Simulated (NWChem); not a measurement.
# SiH₂: single-point calculation (part 1 of 2)

The run: single-point calculation of SiH₂. Method and program: PBE/jun-cc-pV(D+d)Z, RKS, dispersion D3(BJ) (NWChem 7.3.0).

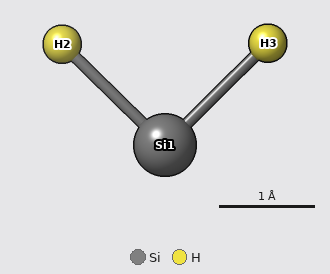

The input geometry (ball-and-stick view, seen on its broad side; atoms are numbered from 1 in the order of the input).

Input
```
START h2si
memory total 2200 mb

GEOMETRY units angstroms noautosym nocenter noautoz
Si    0.842900    4.524350    1.057980
H     2.102270    3.836350    1.575150
H     0.148560    3.179530    0.867520
bqC     -0.671510     0.831810    -0.545120
bqSi     0.952290     0.660910     0.434680
bqN      0.920690    -1.027290     0.697680
bqH     -1.037910    -0.094690    -0.997320
bqH     -0.574010     1.590510    -1.327120
bqH     -1.442910     1.202110     0.142880
bqH      1.639690    -1.494790     1.227070
bqH      0.213690    -1.668590     0.367280
END

BASIS spherical bse
Si library "jun-cc-pV(D+d)Z"
H library "jun-cc-pV(D+d)Z"
bqC library C "jun-cc-pV(D+d)Z"
bqSi library Si "jun-cc-pV(D+d)Z"
bqN library N "jun-cc-pV(D+d)Z"
bqH library H "jun-cc-pV(D+d)Z"
END

DFT
xc xpbe96 cpbe96
disp vdw 4
grid fine
convergence energy 1e-08
maxiter 100
mulliken
noprint "final vectors analysis"
END

TASK dft energy
```

Run on 1 thread of Intel Xeon (Sapphire Rapids), 16 GiB of memory available, shared host.

Launched with:
```bash
nwchem h2si.nw > h2si.out
```

Output
```
Northwest Computational Chemistry Package (NWChem) 7.3.0
             --------------------------------------------------------

           Job information
           ---------------

    nwchem branch   = 7.3.0
    use scalapack   = T
    input           = h2si.nw
    prefix          = h2si.
    data base       = ./h2si.db
    status          = startup
    nproc           =        1

           Memory information
           ------------------

    heap     =     72089598 doubles =      550.0 Mbytes
    stack    =     72089595 doubles =      550.0 Mbytes
    global   =    144179200 doubles =     1100.0 Mbytes (distinct from heap & stack)
    total    =    288358393 doubles =     2200.0 Mbytes
    verify   = yes
    hardfail = no

           Directory information
           ---------------------

  0 permanent = .
  0 scratch   = .

                                NWChem Input Module
                                -------------------

 Scaling coordinates for geometry "geometry" by  1.889725989
 (inverse scale =  0.529177249)

                             Geometry "geometry" -> ""
                             -------------------------

 Output coordinates in angstroms (scale by  1.889725989 to convert to a.u.)

  No.       Tag          Charge          X              Y              Z
 ---- ---------------- ---------- -------------- -------------- --------------
    1 Si                  14.0000     0.84290000     4.52435000     1.05798000
    2 H                    1.0000     2.10227000     3.83635000     1.57515000
    3 H                    1.0000     0.14856000     3.17953000     0.86752000
    4 bqC                  0.0000    -0.67151000     0.83181000    -0.54512000
    5 bqSi                 0.0000     0.95229000     0.66091000     0.43468000
    6 bqN                  0.0000     0.92069000    -1.02729000     0.69768000
    7 bqH                  0.0000    -1.03791000    -0.09469000    -0.99732000
    8 bqH                  0.0000    -0.57401000     1.59051000    -1.32712000
    9 bqH                  0.0000    -1.44291000     1.20211000     0.14288000
   10 bqH                  0.0000     1.63969000    -1.49479000     1.22707000
   11 bqH                  0.0000     0.21369000    -1.66859000     0.36728000

      Atomic Mass
      -----------

      Si                27.976930
      H                  1.007825

 Effective nuclear repulsion energy (a.u.)       9.9562611935

            Nuclear Dipole moment (a.u.)
            ----------------------------
        X                 Y               Z
 ---------------- ---------------- ----------------
    26.5533524477   132.9550356388    32.6060692001

            XYZ format geometry
            -------------------
    11
 geometry
 Si                    0.84290000     4.52435000     1.05798000
 H                     2.10227000     3.83635000     1.57515000
 H                     0.14856000     3.17953000     0.86752000
 bqC                  -0.67151000     0.83181000    -0.54512000
 bqSi                  0.95229000     0.66091000     0.43468000
 bqN                   0.92069000    -1.02729000     0.69768000
 bqH                  -1.03791000    -0.09469000    -0.99732000
 bqH                  -0.57401000     1.59051000    -1.32712000
 bqH                  -1.44291000     1.20211000     0.14288000
 bqH                   1.63969000    -1.49479000     1.22707000
 bqH                   0.21369000    -1.66859000     0.36728000

 ==============================================================================
                                internuclear distances
 ------------------------------------------------------------------------------
       center one      |      center two      | atomic units |  angstroms
 ------------------------------------------------------------------------------
    2 H                |   1 Si               |     2.88257  |     1.52539
    3 H                |   1 Si               |     2.88264  |     1.52543
    5 bqSi             |   4 bqC              |     3.59840  |     1.90419
    6 bqN              |   4 bqC              |     5.18760  |     2.74516
    6 bqN              |   5 bqSi             |     3.22927  |     1.70886
    7 bqH              |   4 bqC              |     2.06762  |     1.09414
    7 bqH              |   5 bqSi             |     4.84834  |     2.56563
    7 bqH              |   6 bqN              |     5.20237  |     2.75298
    8 bqH              |   4 bqC              |     2.06720  |     1.09392
    8 bqH              |   5 bqSi             |     4.74230  |     2.50952
    8 bqH              |   6 bqN              |     6.86229  |     3.63137
    8 bqH              |   7 bqH              |     3.36131  |     1.77873
    9 bqH              |   4 bqC              |     2.07485  |     1.09796
    9 bqH              |   5 bqSi             |     4.67302  |     2.47286
    9 bqH              |   6 bqN              |     6.22883  |     3.29615
    9 bqH              |   7 bqH              |     3.35168  |     1.77363
    9 bqH              |   8 bqH              |     3.30931  |     1.75121
   10 bqH              |   4 bqC              |     7.04424  |     3.72765
   10 bqH              |   5 bqSi             |     4.53040  |     2.39738
   10 bqH              |   6 bqN              |     1.90457  |     1.00785
   10 bqH              |   7 bqH              |     7.09031  |     3.75203
   10 bqH              |   9 bqH              |     8.00654  |     4.23688
   11 bqH              |   4 bqC              |     5.30069  |     2.80500
   11 bqH              |   5 bqSi             |     4.61985  |     2.44472
   11 bqH              |   6 bqN              |     1.90879  |     1.01009
   11 bqH              |   7 bqH              |     4.59238  |     2.43018
   11 bqH              |   8 bqH              |     7.09923  |     3.75675
   11 bqH              |   9 bqH              |     6.27765  |     3.32199
   11 bqH              |  10 bqH              |     3.16377  |     1.67419
 ------------------------------------------------------------------------------
                         number of included internuclear distances:         29
 ==============================================================================

 ==============================================================================
                                 internuclear angles
 ------------------------------------------------------------------------------
        center 1       |       center 2       |       center 3       |  degrees
 ------------------------------------------------------------------------------
    2 H                |   1 Si               |   3 H                |    91.17
    4 bqC              |   5 bqSi             |   6 bqN              |    98.75
    5 bqSi             |   4 bqC              |   7 bqH              |   114.98
    5 bqSi             |   4 bqC              |   8 bqH              |   110.74
    5 bqSi             |   4 bqC              |   9 bqH              |   107.88
    4 bqC              |   5 bqSi             |  10 bqH              |   119.69
    4 bqC              |   5 bqSi             |  11 bqH              |    79.26
    6 bqN              |   4 bqC              |   7 bqH              |    78.92
    6 bqN              |   4 bqC              |   8 bqH              |   137.87
    6 bqN              |   4 bqC              |   9 bqH              |   110.62
    4 bqC              |   6 bqN              |  10 bqH              |   164.95
    4 bqC              |   6 bqN              |  11 bqH              |    82.87
    7 bqH              |   4 bqC              |   8 bqH              |   108.77
    7 bqH              |   4 bqC              |   9 bqH              |   108.02
    7 bqH              |   4 bqC              |  10 bqH              |    82.85
    4 bqC              |   7 bqH              |  11 bqH              |    98.27
    8 bqH              |   4 bqC              |   9 bqH              |   106.06
    8 bqH              |   4 bqC              |  10 bqH              |   135.85
    8 bqH              |   4 bqC              |  11 bqH              |   145.35
    9 bqH              |   4 bqC              |  10 bqH              |   110.38
    9 bqH              |   4 bqC              |  11 bqH              |   108.57
    4 bqC              |  11 bqH              |  10 bqH              |   110.08
    4 bqC              |   5 bqSi             |   6 bqN              |    98.75
    5 bqSi             |   4 bqC              |   7 bqH              |   114.98
    5 bqSi             |   4 bqC              |   8 bqH              |   110.74
    5 bqSi             |   4 bqC              |   9 bqH              |   107.88
    4 bqC              |   5 bqSi             |  10 bqH              |   119.69
    4 bqC              |   5 bqSi             |  11 bqH              |    79.26
    6 bqN              |   5 bqSi             |   7 bqH              |    77.33
    6 bqN              |   5 bqSi             |   8 bqH              |   117.56
    6 bqN              |   5 bqSi             |   9 bqH              |   102.50
    5 bqSi             |   6 bqN              |  10 bqH              |   121.73
    5 bqSi             |   6 bqN              |  11 bqH              |   126.14
    5 bqSi             |   8 bqH              |   7 bqH              |    71.19
    5 bqSi             |   9 bqH              |   7 bqH              |    72.22
    7 bqH              |   5 bqSi             |  10 bqH              |    98.17
    5 bqSi             |  11 bqH              |   7 bqH              |    63.51
    5 bqSi             |   9 bqH              |   8 bqH              |    70.55
    8 bqH              |   5 bqSi             |  10 bqH              |   137.69
    8 bqH              |   5 bqSi             |  11 bqH              |    98.62
    9 bqH              |   5 bqSi             |  10 bqH              |   120.90
    9 bqH              |   5 bqSi             |  11 bqH              |    84.99
    5 bqSi             |  10 bqH              |  11 bqH              |    71.30
    6 bqN              |   5 bqSi             |   4 bqC              |    98.75
    6 bqN              |   4 bqC              |   7 bqH              |    78.92
    6 bqN              |   4 bqC              |   8 bqH              |   137.87
    6 bqN              |   4 bqC              |   9 bqH              |   110.62
    4 bqC              |   6 bqN              |  10 bqH              |   164.95
    4 bqC              |   6 bqN              |  11 bqH              |    82.87
    6 bqN              |   5 bqSi             |   7 bqH              |    77.33
    6 bqN              |   5 bqSi             |   8 bqH              |   117.56
    6 bqN              |   5 bqSi             |   9 bqH              |   102.50
    5 bqSi             |   6 bqN              |  10 bqH              |   121.73
    5 bqSi             |   6 bqN              |  11 bqH              |   126.14
    6 bqN              |   7 bqH              |   8 bqH              |   104.45
    6 bqN              |   7 bqH              |   9 bqH              |    90.82
    7 bqH              |   6 bqN              |  10 bqH              |   171.15
    6 bqN              |  11 bqH              |   7 bqH              |    97.64
    6 bqN              |   9 bqH              |   8 bqH              |    86.30
    8 bqH              |   6 bqN              |  10 bqH              |   157.06
    8 bqH              |   6 bqN              |  11 bqH              |    89.27
    9 bqH              |   6 bqN              |  10 bqH              |   156.02
    9 bqH              |   6 bqN              |  11 bqH              |    82.67
   10 bqH              |   6 bqN              |  11 bqH              |   112.13
    7 bqH              |   4 bqC              |   5 bqSi             |   114.98
    7 bqH              |   4 bqC              |   6 bqN              |    78.92
    7 bqH              |   4 bqC              |   8 bqH              |   108.77
    7 bqH              |   4 bqC              |   9 bqH              |   108.02
    7 bqH              |   4 bqC              |  10 bqH              |    82.85
    4 bqC              |   7 bqH              |  11 bqH              |    98.27
    7 bqH              |   5 bqSi             |   6 bqN              |    77.33
    7 bqH              |   8 bqH              |   5 bqSi             |    71.19
    7 bqH              |   9 bqH              |   5 bqSi             |    72.22
    7 bqH              |   5 bqSi             |  10 bqH              |    98.17
    7 bqH              |  11 bqH              |   5 bqSi             |    63.51
    6 bqN              |   7 bqH              |   8 bqH              |   104.45
    6 bqN              |   7 bqH              |   9 bqH              |    90.82
    7 bqH              |   6 bqN              |  10 bqH              |   171.15
    7 bqH              |  11 bqH              |   6 bqN              |    97.64
    7 bqH              |   9 bqH              |   8 bqH              |    60.61
    8 bqH              |   7 bqH              |  10 bqH              |   106.10
    8 bqH              |   7 bqH              |  11 bqH              |   125.69
    9 bqH              |   7 bqH              |  10 bqH              |    93.13
    9 bqH              |   7 bqH              |  11 bqH              |   103.31
    7 bqH              |  11 bqH              |  10 bqH              |   131.29
    8 bqH              |   4 bqC              |   5 bqSi             |   110.74
    8 bqH              |   4 bqC              |   6 bqN              |   137.87
    8 bqH              |   4 bqC              |   7 bqH              |   108.77
    8 bqH              |   4 bqC              |   9 bqH              |   106.06
    8 bqH              |   4 bqC              |  11 bqH              |   145.35
    8 bqH              |   5 bqSi             |   6 bqN              |   117.56
    5 bqSi             |   8 bqH              |   7 bqH              |    71.19
    8 bqH              |   9 bqH              |   5 bqSi             |    70.55
    8 bqH              |   5 bqSi             |  11 bqH              |    98.62
    8 bqH              |   7 bqH              |   6 bqN              |   104.45
    8 bqH              |   9 bqH              |   6 bqN              |    86.30
    8 bqH              |   6 bqN              |  11 bqH              |    89.27
    8 bqH              |   9 bqH              |   7 bqH              |    60.61
    8 bqH              |   7 bqH              |  11 bqH              |   125.69
    8 bqH              |   9 bqH              |  11 bqH              |    90.05
    9 bqH              |   4 bqC              |   5 bqSi             |   107.88
    9 bqH              |   4 bqC              |   6 bqN              |   110.62
    9 bqH              |   4 bqC              |   7 bqH              |   108.02
    9 bqH              |   4 bqC              |   8 bqH              |   106.06
    9 bqH              |   4 bqC              |  10 bqH              |   110.38
    9 bqH              |   4 bqC              |  11 bqH              |   108.57
```

Time and hardware: the NWChem run behind this (3 atoms in its input) took 50 s of wall time on one thread of Intel Xeon Platinum 8488C (Sapphire Rapids). The machine was shared with other jobs.
